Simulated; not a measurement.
System: SnPb₃Se₄, space group P4/mmm (No. 123) (cell built by us, not taken from a database).

Input file:
```
crystal:
  lattice:
    - [4.3701933363, 0.0, 0.0]
    - [0.0, 4.3701933363, 0.0]
    - [0.0, 0.0, 12.3612264522]
  atoms:
    - { symbol: Sn, position: [0.5, 0.5, 0.0] }
    - { symbol: Pb, position: [0.0, 0.0, 0.7511406136] }
    - { symbol: Pb, position: [0.0, 0.0, 0.2488593864] }
    - { symbol: Pb, position: [0.5, 0.5, 0.5] }
    - { symbol: Se, position: [0.0, 0.0, 0.0] }
    - { symbol: Se, position: [0.5, 0.5, 0.2459838033] }
    - { symbol: Se, position: [0.0, 0.0, 0.5] }
    - { symbol: Se, position: [0.5, 0.5, 0.7540161967] }
basis:
  ecutwfc: 420
kpoints:
  mp_grid: { grid: [8, 8, 4] }
hamiltonian:
  xc: pbe
scf:
  occupations: { method: fermi_dirac, width: 0.15 }
output:
  forces: true
  stress: true
  eigenvalues: true
elastic:
  mode: relaxed_ion
  amplitude: 0.005
  stencil: two_point
```

Launched with:
```bash
dft run input.yaml --threads 4 --pin off --max-ram 8192MiB --backend cpu --events-out ev --progress --plain --runs-dir out
```

How it was computed, with an electronic-structure code: elastic stress-strain coefficients at zero temperature from small strains of the given cell, Voigt order xx yy zz yz xz xy, Cartesian axes of the cell vectors; plane waves with PAW datasets, Γ-centred k mesh. Level: PBE, no spin polarisation.

```
         setting        value
     wave cutoff       420 eV
          k mesh        8×8×4
     occupations  Fermi–Dirac
  smearing width      0.15 eV
            ions      relaxed
strain amplitude        0.005
```

What does the calculation give for the stiffness matrix in Voigt order?

All six eigenvalues of the matrix are positive (the least is 16.4 GPa), so the crystal is mechanically stable. Over all directions E runs from 44 to 114 GPa, a ratio of 2.6, a strong anisotropy. E is 52 GPa along x, 52 GPa along y and 113 GPa along z, and 55 GPa along the body diagonal x + y + z. The Hill averages are K = 47 GPa and G = 26 GPa, Poisson's ratio 0.26; K/G = 1.77.

Stiffness matrix C (GPa), Voigt order:
```csv
,xx,yy,zz,yz,xz,xy
xx,80.4,47.8,12.5,0.0,0.0,0.0
yy,47.8,80.4,12.5,0.0,0.0,0.0
zz,12.5,12.5,115.7,0.0,0.0,0.0
yz,0.0,0.0,0.0,16.4,0.0,0.0
xz,0.0,0.0,0.0,0.0,16.4,0.0
xy,0.0,0.0,0.0,0.0,0.0,51.8
```

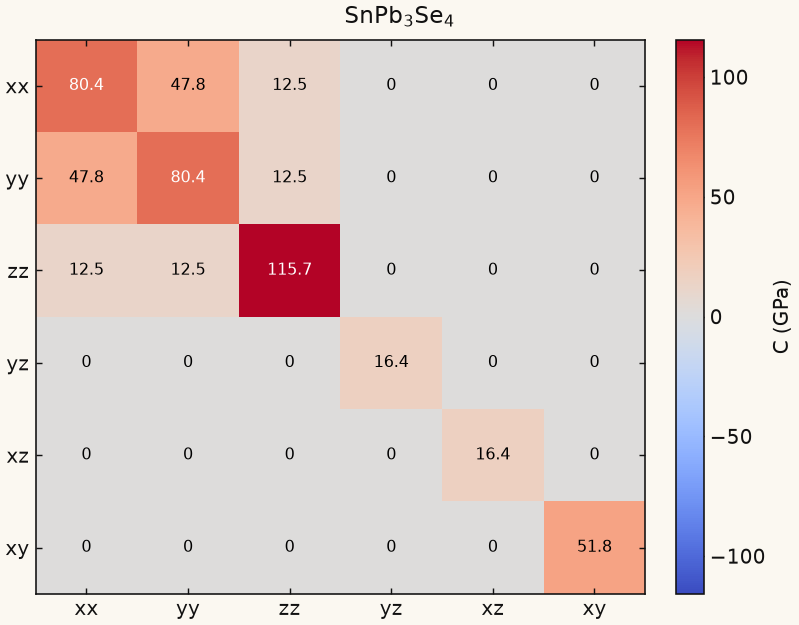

Caveats: cell is a saddle point at the zone centre; metal sensitive to the k mesh.

Time and hardware: the PBE elastic-constant run behind this (8 atoms in its input) took 13 min (wall time) on 4 threads of Arm Neoverse V1, with a peak memory of 1.8 GiB. The host was shared with other jobs. The program was a development build.
